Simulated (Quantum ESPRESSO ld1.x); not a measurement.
U⁹⁺: atomic calculation

System: the U⁹⁺ ion in the configuration [Xe] 4f14 5d10 6s2 6p3 (high spin).
Method: scalar-relativistic Kohn-Sham, LDA (Slater exchange, Perdew-Zunger correlation), spin-polarised, spherical densities, point nucleus (Quantum ESPRESSO ld1.x 7.5).

## The input
```
 &input
    atom='U',
    iswitch=1,
    rel=1,
    lsd=1,
    dft='PZ',
    config='[Hg] 6p3 7s0 5f0',
    verbosity='high',
    prefix='ld1',
    max_out_wfc=37,
    file_charge='ld1.rho',
 /
```

Hardware: 1 CPU thread, shared host.

## The program's output
```
     Program LD1 v.7.5 starts

     --------------------------- All-electron run ----------------------------

     scalar relativistic calculation

     atomic number is 92.00
     dft =PZ   lsd =1 sic =0 latt =0  beta=0.20 tr2=1.0E-14
     Exchange-correlation= PZ
                           (   1   1   0   0   0   0   0)
     mesh =2141 r(mesh) =  99.30654 a.u. xmin = -8.00 dx = 0.00800
     1 Ry =  13.60569312 eV, c = 137.03599908

     n l     nl                  e(Ry)          e(Ha)          e(eV)
     1 0     1S 1( 1.00)   -8537.065529108   -4268.532764554-116152.6937599
     2 0     2S 1( 1.00)   -1603.971377997    -801.985688998 -21823.1423471
     2 1     2P 1( 3.00)   -1333.762880914    -666.881440457 -18146.7684566
     3 0     3S 1( 1.00)    -412.037551318    -206.018775659  -5606.0564784
     3 1     3P 1( 3.00)    -337.079324143    -168.539662072  -4586.1978424
     4 0     4S 1( 1.00)    -111.922511720     -55.961255860  -1522.7833480
     4 1     4P 1( 3.00)     -87.436028195     -43.718014097  -1189.6277675
     3 2     3D 1( 5.00)    -272.185526765    -136.092763383  -3703.2727497
     5 0     5S 1( 1.00)     -32.049088185     -16.024544093   -436.0500587
     5 1     5P 1( 3.00)     -24.392907065     -12.196453533   -331.8824079
     4 2     4D 1( 5.00)     -62.863688651     -31.431844326   -855.3040564
     6 0     6S 1( 1.00)     -11.791631441      -5.895815720   -160.4333188
     5 2     5D 1( 5.00)     -16.310628725      -8.155314362   -221.9174091
     4 3     4F 1( 7.00)     -36.812811159     -18.406405580   -500.8638116
     6 1     6P 1( 3.00)      -9.503552878      -4.751776439   -129.3024240
     7 0     7S 1( 0.00)      -5.997796668      -2.998898334    -81.6041809
     5 3     5F 1( 0.00)      -8.741113412      -4.370556706   -118.9289066
     1 0     1S 2( 1.00)   -8537.051038819   -4268.525519410-116152.4966095
     2 0     2S 2( 1.00)   -1603.963309364    -801.981654682 -21823.0325678
     2 1     2P 2( 3.00)   -1333.751815612    -666.875907806 -18146.6179055
     3 0     3S 2( 1.00)    -412.028325428    -206.014162714  -5605.9309538
     3 1     3P 2( 3.00)    -337.069349828    -168.534674914  -4586.0621349
     4 0     4S 2( 1.00)    -111.908740910     -55.954370455  -1522.5959866
     4 1     4P 2( 3.00)     -87.421290545     -43.710645272  -1189.4272516
     3 2     3D 2( 5.00)    -272.176125630    -136.088062815  -3703.1448407
     5 0     5S 2( 1.00)     -32.015638017     -16.007819008   -435.5949460
     5 1     5P 2( 3.00)     -24.355028217     -12.177514109   -331.3670399
     4 2     4D 2( 5.00)     -62.847896665     -31.423948332   -855.0891954
     6 0     6S 2( 1.00)     -11.599445366      -5.799722683   -157.8184940
     5 2     5D 2( 5.00)     -16.253267744      -8.126633872   -221.1369732
     4 3     4F 2( 7.00)     -36.796708507     -18.398354254   -500.6447239
     6 1     6P 2( 0.00)      -9.287504108      -4.643752054   -126.3629308
     7 0     7S 2( 0.00)      -5.885176362      -2.942588181    -80.0719036
     5 3     5F 2( 0.00)      -8.617945880      -4.308972940   -117.2531270

     final scf error:  4.0E-15 reached in  27 iterations

     Etot =  -55893.452661 Ry,  -27946.726330 Ha, -760469.164485 eV
     Total magnetization:    3.00 Bohr mag.

     Ekin =   65813.245051 Ry,   32906.622526 Ha,  895434.815595 eV
     Encl = -140820.862793 Ry,  -70410.431396 Ha,-1915965.444477 eV
     Eh   =   20020.939775 Ry,   10010.469887 Ha,  272398.762613 eV
     Exc  =    -906.774694 Ry,    -453.387347 Ha,  -12337.298215 eV

     normalization and overlap integrals

     s(1S/1S) =  1.000000  <r> =   0.0136  <r2> =    0.0003  r(max) =   0.0081
     s(1S/2S) = -0.054185
     s(1S/3S) = -0.023681
     s(1S/4S) = -0.012038
     s(1S/5S) = -0.006080
     s(1S/6S) = -0.003031
     s(1S/7S) = -0.001849
     s(2S/2S) =  1.000000  <r> =   0.0573  <r2> =    0.0039  r(max) =   0.0481
     s(2S/3S) = -0.015602
     s(2S/4S) = -0.007539
     s(2S/5S) = -0.003762
     s(2S/6S) = -0.001870
     s(2S/7S) = -0.001140
     s(2P/2P) =  1.000000  <r> =   0.0534  <r2> =    0.0035  r(max) =   0.0413
     s(2P/3P) = -0.011750
     s(2P/4P) = -0.005413
     s(2P/5P) = -0.002595
     s(2P/6P) = -0.001274
     s(3S/3S) =  1.000000  <r> =   0.1479  <r2> =    0.0250  r(max) =   0.1362
     s(3S/4S) = -0.005601
     s(3S/5S) = -0.002685
     s(3S/6S) = -0.001322
     s(3S/7S) = -0.000804
     s(3P/3P) =  1.000000  <r> =   0.1522  <r2> =    0.0269  r(max) =   0.1395
     s(3P/4P) = -0.004595
     s(3P/5P) = -0.002116
     s(3P/6P) = -0.001030
     s(4S/4S) =  1.000000  <r> =   0.3202  <r2> =    0.1157  r(max) =   0.3055
     s(4S/5S) = -0.001965
     s(4S/6S) = -0.000941
     s(4S/7S) = -0.000568
     s(4P/4P) =  1.000000  <r> =   0.3451  <r2> =    0.1352  r(max) =   0.3257
     s(4P/5P) = -0.001583
     s(4P/6P) = -0.000751
     s(3D/3D) =  1.000000  <r> =   0.1384  <r2> =    0.0224  r(max) =   0.1142
     s(3D/4D) = -0.003380
     s(3D/5D) = -0.001395
     s(5S/5S) =  1.000000  <r> =   0.6637  <r2> =    0.4921  r(max) =   0.6327
     s(5S/6S) = -0.000625
     s(5S/7S) = -0.000368
     s(5P/5P) =  1.000000  <r> =   0.7451  <r2> =    0.6223  r(max) =   0.7020
     s(5P/6P) = -0.000490
     s(4D/4D) =  1.000000  <r> =   0.3580  <r2> =    0.1474  r(max) =   0.3283
     s(4D/5D) = -0.001165
     s(6S/6S) =  1.000000  <r> =   1.3487  <r2> =    2.0145  r(max) =   1.2894
     s(6S/7S) = -0.000227
     s(5D/5D) =  1.000000  <r> =   0.8635  <r2> =    0.8429  r(max) =   0.7915
     s(4F/4F) =  1.000000  <r> =   0.3541  <r2> =    0.1468  r(max) =   0.2843
     s(4F/5F) = -0.000661
     s(6P/6P) =  1.000000  <r> =   1.5418  <r2> =    2.6344  r(max) =   1.4773
     s(7S/7S) =  1.000000  <r> =   2.3863  <r2> =    6.3042  r(max) =   2.4066
     s(5F/5F) =  1.000000  <r> =   1.1432  <r2> =    1.5022  r(max) =   0.9824
     s(1S/1S) =  1.000000  <r> =   0.0136  <r2> =    0.0003  r(max) =   0.0081
     s(1S/2S) = -0.054185
     s(1S/3S) = -0.023680
     s(1S/4S) = -0.012038
     s(1S/5S) = -0.006081
     s(1S/6S) = -0.003062
     s(1S/7S) = -0.001809
     s(2S/2S) =  1.000000  <r> =   0.0573  <r2> =    0.0039  r(max) =   0.0481
     s(2S/3S) = -0.015602
     s(2S/4S) = -0.007539
     s(2S/5S) = -0.003763
     s(2S/6S) = -0.001889
     s(2S/7S) = -0.001115
     s(2P/2P) =  1.000000  <r> =   0.0534  <r2> =    0.0035  r(max) =   0.0413
     s(2P/3P) = -0.011750
     s(2P/4P) = -0.005413
     s(2P/5P) = -0.002597
     s(2P/6P) = -0.001279
     s(3S/3S) =  1.000000  <r> =   0.1479  <r2> =    0.0250  r(max) =   0.1362
     s(3S/4S) = -0.005601
     s(3S/5S) = -0.002685
     s(3S/6S) = -0.001336
     s(3S/7S) = -0.000786
     s(3P/3P) =  1.000000  <r> =   0.1522  <r2> =    0.0269  r(max) =   0.1395
     s(3P/4P) = -0.004595
     s(3P/5P) = -0.002117
     s(3P/6P) = -0.001034
     s(4S/4S) =  1.000000  <r> =   0.3202  <r2> =    0.1157  r(max) =   0.3055
     s(4S/5S) = -0.001965
     s(4S/6S) = -0.000951
     s(4S/7S) = -0.000556
     s(4P/4P) =  1.000000  <r> =   0.3450  <r2> =    0.1351  r(max) =   0.3257
     s(4P/5P) = -0.001585
     s(4P/6P) = -0.000753
     s(3D/3D) =  1.000000  <r> =   0.1384  <r2> =    0.0224  r(max) =   0.1142
     s(3D/4D) = -0.003380
     s(3D/5D) = -0.001400
     s(5S/5S) =  1.000000  <r> =   0.6635  <r2> =    0.4917  r(max) =   0.6327
     s(5S/6S) = -0.000631
     s(5S/7S) = -0.000360
     s(5P/5P) =  1.000000  <r> =   0.7443  <r2> =    0.6207  r(max) =   0.7020
     s(5P/6P) = -0.000492
     s(4D/4D) =  1.000000  <r> =   0.3580  <r2> =    0.1474  r(max) =   0.3283
     s(4D/5D) = -0.001169
     s(6S/6S) =  1.000000  <r> =   1.3425  <r2> =    1.9985  r(max) =   1.2792
     s(6S/7S) = -0.000225
     s(5D/5D) =  1.000000  <r> =   0.8602  <r2> =    0.8359  r(max) =   0.7915
     s(4F/4F) =  1.000000  <r> =   0.3541  <r2> =    0.1467  r(max) =   0.2843
     s(4F/5F) = -0.000672
     s(6P/6P) =  1.000000  <r> =   1.5413  <r2> =    2.6361  r(max) =   1.4773
     s(7S/7S) =  1.000000  <r> =   2.4177  <r2> =    6.4624  r(max) =   2.4259
     s(5F/5F) =  1.000000  <r> =   1.1299  <r2> =    1.4685  r(max) =   0.9745

     ------------------------ End of All-electron run ------------------------
```

## Orbitals

| orbital | occupation | energy (eV) | ⟨r⟩ (bohr) | outer maximum (bohr) |
| --- | --- | --- | --- | --- |
| 1s up | 1 | −116152.7 | 0.01364 | 0.00810 |
| 1s down | 1 | −116152.5 | 0.01364 | 0.00810 |
| 2s up | 1 | −21823.1 | 0.05730 | 0.0481 |
| 2s down | 1 | −21823.0 | 0.05730 | 0.0481 |
| 2p up | 3 | −18146.8 | 0.05341 | 0.0413 |
| 2p down | 3 | −18146.6 | 0.05341 | 0.0413 |
| 3s up | 1 | −5606.1 | 0.1479 | 0.136 |
| 3s down | 1 | −5605.9 | 0.1479 | 0.136 |
| 3p up | 3 | −4586.2 | 0.1522 | 0.140 |
| 3p down | 3 | −4586.1 | 0.1522 | 0.140 |
| 3d up | 5 | −3703.3 | 0.1384 | 0.114 |
| 3d down | 5 | −3703.1 | 0.1384 | 0.114 |
| 4s up | 1 | −1522.8 | 0.3202 | 0.305 |
| 4s down | 1 | −1522.6 | 0.3202 | 0.305 |
| 4p up | 3 | −1189.6 | 0.3451 | 0.326 |
| 4p down | 3 | −1189.4 | 0.3450 | 0.326 |
| 4d up | 5 | −855.304 | 0.3580 | 0.328 |
| 4d down | 5 | −855.089 | 0.3580 | 0.328 |
| 4f up | 7 | −500.864 | 0.3541 | 0.284 |
| 4f down | 7 | −500.645 | 0.3541 | 0.284 |
| 5s up | 1 | −436.050 | 0.6637 | 0.633 |
| 5s down | 1 | −435.595 | 0.6635 | 0.633 |
| 5p up | 3 | −331.882 | 0.7451 | 0.702 |
| 5p down | 3 | −331.367 | 0.7443 | 0.702 |
| 5d up | 5 | −221.917 | 0.8635 | 0.791 |
| 5d down | 5 | −221.137 | 0.8602 | 0.791 |
| 6s up | 1 | −160.433 | 1.349 | 1.29 |
| 6s down | 1 | −157.818 | 1.343 | 1.28 |
| 6p up | 3 | −129.302 | 1.542 | 1.48 |
| 6p down | 0 | −126.363 | 1.541 | 1.48 |
| 5f up | 0 | −118.929 | 1.143 | 0.982 |
| 5f down | 0 | −117.253 | 1.130 | 0.975 |
| 7s up | 0 | −81.604 | 2.386 | 2.41 |
| 7s down | 0 | −80.072 | 2.418 | 2.43 |

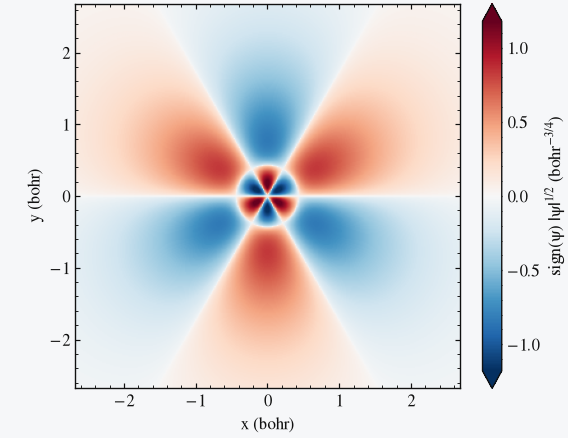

*The 5f(y(3x²−y²)) orbital of up spin. The radial function comes from the spherical calculation and is multiplied by a real spherical harmonic; the overall sign is chosen so that the largest lobe of P(r) is positive; at the scalar-relativistic level it is the large component. In the xy plane through the nucleus, the colour gives the signed square root of ψ.*

It has three nodal planes that hold the z axis and 1 radial node, at r = 0.435 bohr. The outermost maximum of P² lies at 0.982 bohr, ⟨r⟩ = 1.14 bohr, 90 % of the charge lies within 1.71 bohr, and the eigenvalue is −118.9 eV (the orbital is empty).

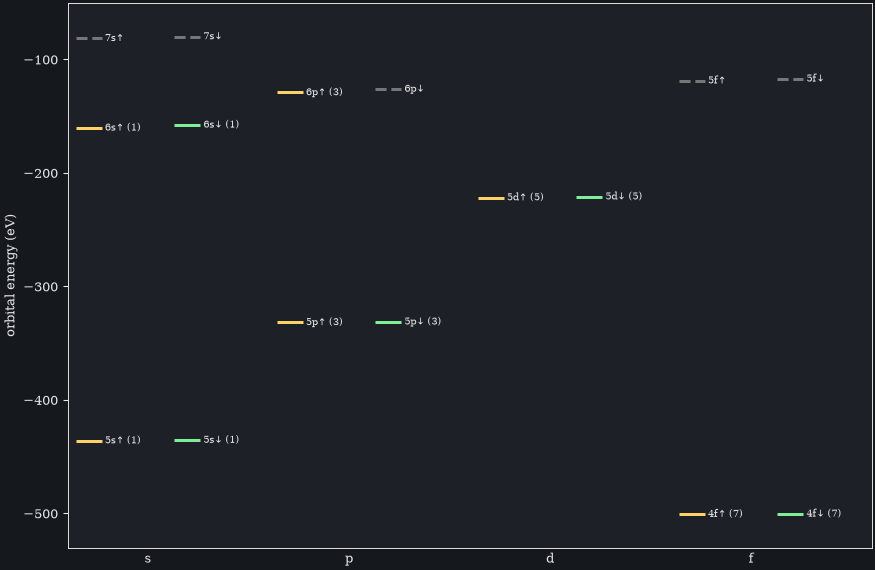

*The outer levels are drawn by angular momentum (occupations in brackets, up spins at the left of each column and down spins at the right, empty levels dashed).*

The highest occupied level is 6p up at −129.3 eV. The highest 5 occupied levels, from the top down, are 6p up (−129.3 eV), 6s down (−157.8 eV), 6s up (−160.4 eV), 5d down (−221.1 eV), 5d up (−221.9 eV). The lowest empty level drawn is 6p down at −126.4 eV. The largest exchange splitting (down less up) among the shells drawn in both spins is that of 6p, 2.94 eV.

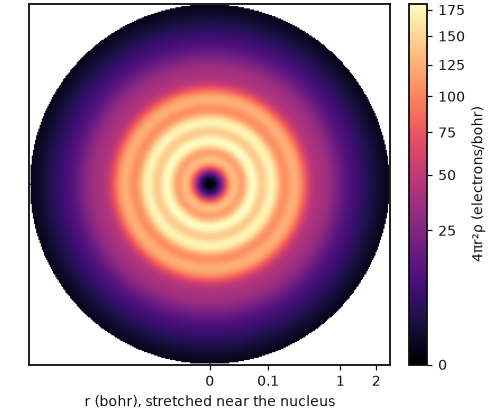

*The radial density 4πr²ρ as a disc about the nucleus, with the radius drawn as r to the power 0.35.*

There are 4 maxima, at r = 0.00855, 0.0423, 0.118 and 0.291 bohr, parted by minima at 0.0173, 0.0747 and 0.208 bohr, inside which lie 1.8, 10.8 and 30.0 electrons. The configuration has 6 principal shells, so not every shell has a maximum of its own.

## Key numbers

- outcome: converged
- total energy: −27946.7263 hartree
- kinetic energy: 32906.6225 hartree
- electron–nucleus energy: −70410.4314 hartree
- Hartree energy: 10010.4699 hartree
- exchange–correlation energy: −453.387347 hartree
- radius at density 0.001 e/bohr³: 2.86 bohr
- SCF iterations: 27
- wall time: 1.1 s
